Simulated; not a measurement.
Two G0W0 runs on GeH5CI3N2 (CH(NH2)2GeI3).

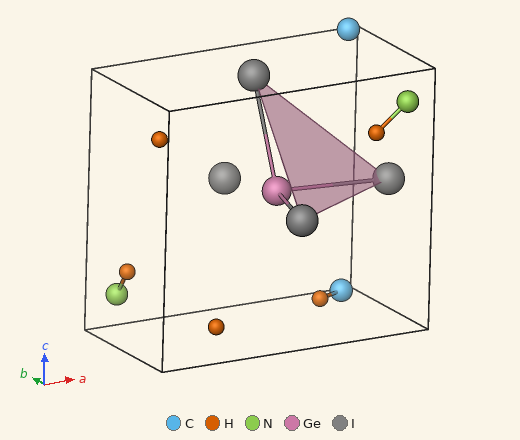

The structure (carbon blue, hydrogen orange, nitrogen green, germanium pink, iodine grey). Bonds to atoms that aren't drawn are left out. Some periodic images of atoms are drawn too.

The structure was built from a prototype and need not be the compound's stable phase.

```xyz
12
Lattice="6.2385 -0.3380 0.4320 -0.3380 6.2396 -0.2790 0.4320 -0.2790 6.1712" Properties=species:S:1:pos:R:3 pbc="T T T"
C    -0.6281    5.9599   -0.2663
H    -1.3305    5.1240   -0.2122
N     6.1339    0.0476    5.7384
N     0.7375   -0.2881    0.8273
H     4.5655    6.4791   -1.3473
H     0.4987    5.1937    1.2268
H     6.7439    0.8575    5.6225
H     1.8672    0.1805    6.9959
Ge    3.4820    2.4293    3.4076
I     2.6915    2.8572   -0.0321
I     3.4117   -0.3234    3.2929
I    -0.0276    3.1148    2.9054
```

The structure was relaxed with PBE-D3(BJ). The runs that relaxed it are not among those shown. Spin-orbit coupling is left out unless a run names it. PAW set soft_2, made with PBE.

The first (start PBE, 4×4×4 mesh, 992 empty bands, screening to 150 eV; 1 × NVIDIA H100 80GB HBM3 (shared by 6 runs) with 3 threads of AMD EPYC 7R13 (Zen 3), shared host) gave, on its mesh: starting gap 1.57 eV, G0W0 gap 2.45 eV, RPA ε∞ (mean) 5.20, 8.7 min.

The second changes empty bands from 992 to 251 and screening cutoff (eV) from 150.0 to 60. What does it give?

It gave: starting gap 1.57 eV, G0W0 gap 2.28 eV, RPA ε∞ (mean) 5.22, 99 s. The G0W0 gap moves by −0.17 eV, +0.00 eV from the start and −0.17 eV from the correction. Σc changes by +0.48 eV at the valence top and +0.31 eV at the conduction bottom, and Σx − Vxc between them by +0.00 eV.

Limits: not at the basis limit; no spin-orbit coupling.

[Paths, hosts, dates, memory and timing lines, banners, echoed tables and standing remarks are left out of the program output.]

[Logs are printed without paths, hosts, clocks, repeated set-up lines and the standing remarks that a program may print on its own settings, such as how far it seeks lower states.]

[Runs of the session that timed out or met a known fault of the program may be left out.]

[Cells called generated may have been cut or substituted from an entry of the Crystallography Open Database or the Materials Project.]

[Hosts, paths, dates, database ids (printed as entryN), source tags and the programs' standing remarks are cut or masked in the printed files.]
